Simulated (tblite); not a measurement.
Geometry relaxation of C$_{5}$H$_{11}$NSi (part 1 of 4)

C$_{5}$H$_{11}$NSi, computed with GFN2-xTB geometry optimisation, gas phase (tblite 0.8.0).

It belongs to a series of runs on one base structure; here: H on C replaced by CH=NMe.

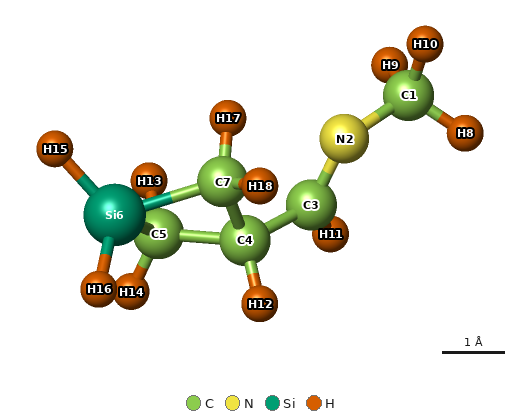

The input geometry (ball-and-stick view, seen at a tilt; atoms are numbered from 1 in the order of the input). Bond lengths as drawn: C–C 1.50 to 1.52 Å, C–H 1.09 to 1.14 Å, C–N 1.26 to 1.44 Å, C–Si 1.84 to 1.88 Å and H–Si 1.46 to 1.47 Å.

### The input
```
{"job": {"kind": "relax", "xc": "GFN2-xTB", "basis": "xTB"}, "charge": 0, "multiplicity": 1}
C      3.052400    -0.369000    -0.371500
N      1.661300    -0.080600    -0.146900
C      0.739600    -0.912500     0.042700
C     -0.655600    -0.409000     0.261900
C     -1.617200    -0.598300    -0.894200
Si    -2.453400     1.051000    -0.564500
C     -0.720900     1.100900     0.063600
H      3.500600    -0.905000     0.493600
H      3.282600    -0.791400    -1.353600
H      3.540600     0.645700    -0.365800
H      0.970300    -1.974400     0.014500
H     -1.098900    -0.706700     1.264100
H     -1.132100    -0.613700    -1.877500
H     -2.387700    -1.383900    -0.754900
H     -2.710500     1.883500    -1.732200
H     -3.493700     1.030100     0.480200
H     -0.006000     1.335700    -0.768900
H     -0.480000     1.703900     0.933000
```

The first line tells a small driver script what to run in tblite; the rest is the geometry in Å.

Hardware: 1 CPU thread, shared host.

Launch command:
```bash
OMP_NUM_THREADS=1 python <driver script> task.json out
```

### What the program printed
```
step      E/eV     max force
  0    -568.23011    2.821
  1    -568.46102    1.282
  2    -568.58374    1.235
  3    -568.73869    0.696
  4    -568.78391    0.540
  5    -568.81152    0.544
  6    -568.83414    0.408
  7    -568.85473    0.397
  8    -568.87057    0.311
  9    -568.88056    0.262
 10    -568.88968    0.277
 11    -568.89784    0.255
 12    -568.90603    0.231
 13    -568.91404    0.248
 14    -568.92204    0.272
 15    -568.93040    0.250
 16    -568.93942    0.262
 17    -568.94838    0.228
 18    -568.95681    0.240
 19    -568.96539    0.279
 20    -568.97470    0.267
 21    -568.98338    0.242
 22    -568.98951    0.168
 23    -568.99310    0.129
 24    -568.99562    0.129
 25    -568.99810    0.131
 26    -569.00027    0.099
 27    -569.00186    0.078
 28    -569.00314    0.083
 29    -569.00442    0.093
 30    -569.00568    0.092
 31    -569.00678    0.075
 32    -569.00780    0.076
 33    -569.00910    0.098
 34    -569.01104    0.134
 35    -569.01354    0.148
 36    -569.01585    0.116
 37    -569.01738    0.077
 38    -569.01839    0.077
 39    -569.01936    0.087
 40    -569.02038    0.081
 41    -569.02125    0.065
 42    -569.02198    0.060
 43    -569.02277    0.084
 44    -569.02382    0.106
 45    -569.02510    0.100
 46    -569.02635    0.081
 47    -569.02740    0.078
 48    -569.02844    0.082
 49    -569.02951    0.087
 50    -569.03051    0.074
 51    -569.03152    0.074
 52    -569.03275    0.088
 53    -569.03460    0.109
 54    -569.03748    0.139
 55    -569.04203    0.235
 56    -569.04640    0.240
 57    -569.05375    0.297
 58    -569.05887    0.223
 59    -569.06578    0.126
 60    -569.07042    0.247
 61    -569.07402    0.227
 62    -569.07753    0.170
 63    -569.08251    0.126
 64    -569.08479    0.129
 65    -569.08918    0.136
 66    -569.09168    0.130
 67    -569.09394    0.108
 68    -569.09609    0.106
 69    -569.09824    0.120
 70    -569.10001    0.115
 71    -569.10106    0.077
 72    -569.10185    0.076
 73    -569.10266    0.077
 74    -569.10345    0.075
 75    -569.10397    0.049
 76    -569.10430    0.051
 77    -569.10457    0.039
 78    -569.10485    0.039
 79    -569.10505    0.029
 80    -569.10520    0.033
 81    -569.10532    0.029
 82    -569.10543    0.024
 83    -569.10552    0.024
 84    -569.10561    0.028
 85    -569.10572    0.035
 86    -569.10585    0.030
 87    -569.10596    0.029
 88    -569.10605    0.026
 89    -569.10616    0.040
 90    -569.10633    0.048
 91    -569.10656    0.053
 92    -569.10677    0.047
 93    -569.10689    0.024
 94    -569.10697    0.021
 95    -569.10706    0.023
 96    -569.10720    0.043
 97    -569.10742    0.056
 98    -569.10773    0.056
 99    -569.10816    0.064
100    -569.10868    0.063
101    -569.10921    0.055
102    -569.10969    0.044
103    -569.11003    0.060
104    -569.11040    0.093
105    -569.11087    0.085
106    -569.11152    0.049
107    -569.11177    0.048
108    -569.11198    0.032
109    -569.11209    0.049
110    -569.11222    0.026
111    -569.11232    0.027
112    -569.11251    0.026
113    -569.11262    0.030
114    -569.11279    0.021
115    -569.11286    0.023
116    -569.11292    0.016
117    -569.11297    0.018
118    -569.11301    0.013
119    -569.11303    0.009
```

### Trajectory as extended XYZ (Å, eV, eV/Å), 45 of the 120 frames kept, from step=0 to step=119
```
18
Properties=species:S:1:pos:R:3:forces:R:3 step=0 energy=-568.23011
C     3.0524   -0.3690   -0.3715    0.3920   1.2780   0.6740
N     1.6613   -0.0806   -0.1469   -0.0420   0.4210  -0.1510
C     0.7396   -0.9125    0.0427    0.4180   0.0210   0.0580
C    -0.6556   -0.4090    0.2619    0.2860   0.4110   0.2970
C    -1.6172   -0.5983   -0.8942   -2.0120  -1.9120  -0.5060
Si   -2.4534    1.0510   -0.5645   -0.8510   0.7910  -0.4040
C    -0.7209    1.1009    0.0636    1.7990   1.4550   0.8690
H     3.5006   -0.9050    0.4936   -0.2600  -0.1800  -0.7720
H     3.2826   -0.7914   -1.3536   -0.2110  -0.4080   0.3540
H     3.5406    0.6457   -0.3658   -0.2570  -0.7070  -0.0400
H     0.9703   -1.9744    0.0145   -0.4210  -0.5990   0.1540
H    -1.0989   -0.7067    1.2641    0.6120   0.0260  -1.1730
H    -1.1321   -0.6137   -1.8775   -0.1650  -0.4550   0.4510
H    -2.3877   -1.3839   -0.7549    0.9830  -0.4250  -0.5190
H    -2.7105    1.8835   -1.7322   -0.2400   0.0620   0.0090
H    -3.4937    1.0301    0.4802    0.0970   0.0000  -0.2590
H    -0.0060    1.3357   -0.7689   -0.5190   0.0650   0.9000
H    -0.4800    1.7039    0.9330    0.3930   0.1560   0.0590
18
Properties=species:S:1:pos:R:3:forces:R:3 step=3 energy=-568.73869
C     3.0542   -0.3205   -0.3512   -0.3180  -0.3820  -0.1770
N     1.6588   -0.0523   -0.1541    0.1460  -0.0130   0.0130
C     0.7643   -0.9084    0.0424   -0.4570  -0.0600  -0.2370
C    -0.6417   -0.3753    0.2337    0.0700  -0.1200  -0.3670
C    -1.6917   -0.6405   -0.8980    0.3500   0.3210   0.3370
Si   -2.4566    1.0821   -0.5774    0.3200  -0.0730   0.0810
C    -0.6789    1.1556    0.1031   -0.6730  -0.1660   0.0640
H     3.4845   -0.9249    0.4433    0.0130  -0.2020   0.1430
H     3.2607   -0.8160   -1.3071   -0.1660  -0.0670   0.0670
H     3.5427    0.6346   -0.3667    0.3380   0.5200   0.0210
H     0.9339   -2.0102    0.0300   -0.1750   0.3640   0.1370
H    -1.0527   -0.7084    1.1868    0.1150  -0.1230   0.0670
H    -1.1544   -0.6586   -1.8426   -0.2110  -0.2750  -0.0910
H    -2.3547   -1.4811   -0.7881    0.1980  -0.5200  -0.0150
H    -2.7370    1.8988   -1.7439   -0.1960   0.1170  -0.0770
H    -3.4915    1.0327    0.4610   -0.0170   0.0730  -0.1390
H    -0.0162    1.3596   -0.7191    0.3840   0.5190  -0.0520
H    -0.4325    1.7391    0.9714    0.2800   0.0870   0.2260
18
Properties=species:S:1:pos:R:3:forces:R:3 step=5 energy=-568.81152
C     3.0460   -0.3170   -0.3503    0.0760  -0.0310   0.0600
N     1.6550   -0.0497   -0.1546    0.3320   0.1940  -0.0840
C     0.7592   -0.9018    0.0283   -0.4740  -0.1970  -0.1800
C    -0.6364   -0.3691    0.2111   -0.1040  -0.0350   0.1490
C    -1.7011   -0.6443   -0.8866    0.1840  -0.1620  -0.0530
Si   -2.4455    1.0898   -0.5792   -0.0890  -0.0530  -0.0780
C    -0.6893    1.1682    0.1170    0.1400   0.0330  -0.0510
H     3.4791   -0.9408    0.4333   -0.0290  -0.0370   0.1730
H     3.2452   -0.8282   -1.2909   -0.1080  -0.0350  -0.2100
H     3.5569    0.6493   -0.3660    0.0040  -0.0970   0.0240
H     0.9131   -2.0049    0.0417   -0.0940   0.3350   0.0540
H    -1.0313   -0.7153    1.1643    0.0490  -0.1220   0.2060
H    -1.1729   -0.6867   -1.8355   -0.1520  -0.1000  -0.1890
H    -2.3313   -1.5352   -0.7989    0.3500   0.1070   0.1560
H    -2.7553    1.9088   -1.7503   -0.0960  -0.0110   0.0730
H    -3.4916    1.0374    0.4475   -0.0260   0.0800  -0.1080
H    -0.0042    1.3931   -0.7007    0.0680   0.3890   0.1790
H    -0.4044    1.7527    0.9933   -0.0300  -0.2570  -0.1210
18
Properties=species:S:1:pos:R:3:forces:R:3 step=8 energy=-568.87057
C     3.0499   -0.3260   -0.3480   -0.0250  -0.0580  -0.0180
N     1.6578   -0.0469   -0.1600    0.0380   0.1630  -0.1020
C     0.7394   -0.8874   -0.0009    0.2420   0.1150   0.1580
C    -0.6414   -0.3645    0.2114    0.1110   0.1270  -0.0250
C    -1.6875   -0.6551   -0.8863   -0.0880   0.0170  -0.1220
Si   -2.4439    1.0835   -0.5891   -0.0270  -0.0750  -0.0610
C    -0.6873    1.1736    0.1162    0.0160   0.0510  -0.0320
H     3.4724   -0.9530    0.4463   -0.0670   0.0380  -0.0300
H     3.2247   -0.8366   -1.3009    0.0010   0.0370   0.0290
H     3.5659    0.6442   -0.3626   -0.0620  -0.2880   0.0130
H     0.8906   -1.9733    0.0527   -0.0260  -0.1400  -0.0720
H    -1.0141   -0.7315    1.1748    0.0550   0.0580  -0.0550
H    -1.1977   -0.7134   -1.8550    0.0580   0.0080  -0.0840
H    -2.2826   -1.5586   -0.7832    0.0360  -0.0260   0.2070
H    -2.7773    1.9132   -1.7461   -0.0460  -0.0370   0.0360
H    -3.4963    1.0496    0.4278   -0.0510   0.0400  -0.0450
H     0.0122    1.4559   -0.6719   -0.0060   0.0660   0.0680
H    -0.3936    1.7326    0.9983   -0.1560  -0.0960   0.1330
18
Properties=species:S:1:pos:R:3:forces:R:3 step=11 energy=-568.89784
C     3.0475   -0.3395   -0.3494   -0.0340  -0.0380  -0.0510
N     1.6640   -0.0273   -0.1747    0.0010  -0.0570   0.0210
C     0.7512   -0.8685    0.0003   -0.0760  -0.0610   0.0230
C    -0.6309   -0.3494    0.2032    0.0380  -0.0390  -0.1470
C    -1.6842   -0.6615   -0.8967    0.1660   0.0090   0.1020
Si   -2.4462    1.0725   -0.6006    0.0230   0.0090   0.0550
C    -0.6876    1.1853    0.1152   -0.1390   0.0130   0.0490
H     3.4588   -0.9596    0.4506   -0.0690  -0.1120   0.0030
H     3.2130   -0.8405   -1.3043    0.0570  -0.0910  -0.0350
H     3.5703    0.6123   -0.3594    0.1920   0.0940  -0.0180
H     0.8754   -1.9657    0.0504    0.1170   0.1010  -0.0470
H    -0.9950   -0.7308    1.1688    0.0210   0.1540  -0.1560
H    -1.2068   -0.7301   -1.8746    0.0300   0.0000   0.0580
H    -2.2486   -1.5779   -0.7482   -0.0550   0.0240   0.0780
H    -2.7976    1.9118   -1.7409   -0.0210  -0.0210  -0.0520
H    -3.5057    1.0618    0.4092   -0.0390  -0.0080  -0.0170
H     0.0225    1.5035   -0.6463   -0.0020  -0.0070  -0.0130
H    -0.4086    1.7102    1.0210   -0.2070   0.0280   0.1470
18
Properties=species:S:1:pos:R:3:forces:R:3 step=14 energy=-568.92204
C     3.0469   -0.3539   -0.3573    0.1800   0.0670   0.0200
N     1.6710   -0.0167   -0.1859    0.0810  -0.0340   0.0210
C     0.7607   -0.8566    0.0045   -0.0040   0.0460  -0.2680
C    -0.6153   -0.3362    0.1823   -0.0570   0.0640   0.1420
C    -1.6659   -0.6674   -0.8970   -0.1240  -0.0060  -0.0020
Si   -2.4493    1.0632   -0.6054   -0.0460   0.0360  -0.0360
C    -0.6998    1.1981    0.1204    0.0920   0.0110   0.0480
H     3.4344   -0.9804    0.4519   -0.0420  -0.1110  -0.0680
H     3.2141   -0.8565   -1.3124    0.0230  -0.0850   0.0150
H     3.5988    0.5867   -0.3599    0.0920  -0.0120  -0.0260
H     0.8845   -1.9511    0.0387    0.1170   0.0250   0.0240
H    -0.9792   -0.7051    1.1434   -0.0850  -0.0090   0.1120
H    -1.2056   -0.7416   -1.8831   -0.0160  -0.0730   0.0880
H    -2.2289   -1.5810   -0.7033    0.0300   0.0930  -0.0930
H    -2.8158    1.9036   -1.7429    0.0200  -0.0560  -0.0450
H    -3.5212    1.0699    0.3920   -0.0200  -0.0520   0.0020
H     0.0247    1.5390   -0.6228   -0.0940   0.0520   0.1370
H    -0.4629    1.6923    1.0603   -0.1470   0.0440  -0.0710
18
Properties=species:S:1:pos:R:3:forces:R:3 step=16 energy=-568.93942
C     3.0597   -0.3616   -0.3631    0.0580  -0.0500   0.0150
N     1.6839   -0.0121   -0.1922    0.0990   0.1490  -0.1010
C     0.7646   -0.8454   -0.0155    0.1580   0.1090  -0.0760
C    -0.6082   -0.3231    0.1749   -0.0090   0.0030   0.1360
C    -1.6585   -0.6687   -0.8937   -0.1940   0.0880  -0.0420
Si   -2.4534    1.0594   -0.6103   -0.0540   0.0260  -0.0500
C    -0.7080    1.2075    0.1292   -0.0470   0.0280   0.0040
H     3.4128   -1.0078    0.4474    0.0680  -0.0280  -0.0780
H     3.2177   -0.8770   -1.3167    0.0320   0.0150   0.0740
H     3.6323    0.5711   -0.3627   -0.0150  -0.1630  -0.0030
H     0.9026   -1.9354    0.0317    0.0190  -0.0640  -0.0260
H    -0.9745   -0.6857    1.1333   -0.0470  -0.1200   0.2280
H    -1.2064   -0.7572   -1.8805   -0.0030  -0.0600   0.0350
H    -2.2139   -1.5779   -0.6784   -0.0440  -0.0070  -0.1080
H    -2.8279    1.8930   -1.7500    0.0380  -0.0540  -0.0530
H    -3.5347    1.0710    0.3791    0.0060  -0.0660  -0.0030
H     0.0201    1.5710   -0.5949   -0.0250   0.1050   0.1220
H    -0.5169    1.6851    1.0861   -0.0410   0.0910  -0.0730
18
Properties=species:S:1:pos:R:3:forces:R:3 step=19 energy=-568.96539
C     3.0823   -0.3836   -0.3714   -0.1270  -0.0920  -0.0350
N     1.7142    0.0145   -0.2183   -0.0540   0.0280  -0.0840
C     0.7853   -0.8124   -0.0498   -0.0640   0.0560   0.2660
C    -0.5983   -0.3039    0.1764   -0.0020  -0.0340  -0.0260
C    -1.6625   -0.6636   -0.8899    0.1310  -0.0470   0.0910
Si   -2.4662    1.0566   -0.6243    0.0110  -0.0050   0.0050
C    -0.7312    1.2274    0.1449   -0.1330  -0.0030   0.0230
H     3.3896   -1.0566    0.4329    0.1260   0.0110   0.0260
H     3.2271   -0.9089   -1.3175    0.0610   0.0120  -0.0700
H     3.6873    0.5235   -0.3662    0.0460  -0.1030   0.0360
H     0.9303   -1.9092    0.0152   -0.0400   0.1560  -0.0930
H    -0.9646   -0.6724    1.1421    0.1750  -0.0970  -0.0330
H    -1.2111   -0.7910   -1.8732   -0.0050   0.0560   0.0240
H    -2.1952   -1.5782   -0.6513   -0.1700  -0.0340  -0.0680
H    -2.8449    1.8705   -1.7710    0.0300   0.0010  -0.1170
H    -3.5560    1.0645    0.3558   -0.0010  -0.0620   0.0050
H     0.0119    1.6431   -0.5310   -0.0090   0.0390   0.0540
H    -0.6067    1.6860    1.1201    0.0240   0.1170  -0.0050
18
Properties=species:S:1:pos:R:3:forces:R:3 step=22 energy=-568.98951
C     3.0912   -0.4129   -0.3830    0.0540   0.0080  -0.0420
N     1.7354    0.0411   -0.2505   -0.0070  -0.0970   0.1370
C     0.8001   -0.7731   -0.0468   -0.0960   0.0310  -0.0550
C    -0.5917   -0.2890    0.1843   -0.0180   0.0940   0.0340
C    -1.6581   -0.6652   -0.8767    0.0390  -0.0680   0.0270
Si   -2.4792    1.0537   -0.6383    0.0210  -0.0650  -0.0480
C    -0.7642    1.2448    0.1630    0.0560   0.0200   0.0690
H     3.3881   -1.0956    0.4202   -0.0610   0.0110   0.0040
H     3.2468   -0.9341   -1.3282   -0.0330  -0.0290  -0.1170
H     3.7383    0.4629   -0.3644    0.0150   0.0200   0.0220
H     0.9522   -1.8691   -0.0122   -0.0780   0.1100   0.0510
H    -0.9352   -0.6771    1.1523    0.1420  -0.0360  -0.0710
H    -1.2117   -0.8084   -1.8599    0.0320   0.0800   0.0180
H    -2.2094   -1.5746   -0.6432   -0.0280   0.0440   0.0130
H    -2.8494    1.8473   -1.8070    0.0370  -0.0320  -0.0300
H    -3.5737    1.0457    0.3389   -0.0030  -0.0320  -0.0390
H    -0.0033    1.7026   -0.4676   -0.0720  -0.0730  -0.0120
H    -0.6849    1.7071    1.1428    0.0010   0.0140   0.0380
```

The GFN2-xTB geometry optimisation behind this (18 atoms in its input) took 0.7 s of wall time on one thread of Arm Neoverse V2, with a peak memory of 0.18 GiB. The machine was shared with other jobs.
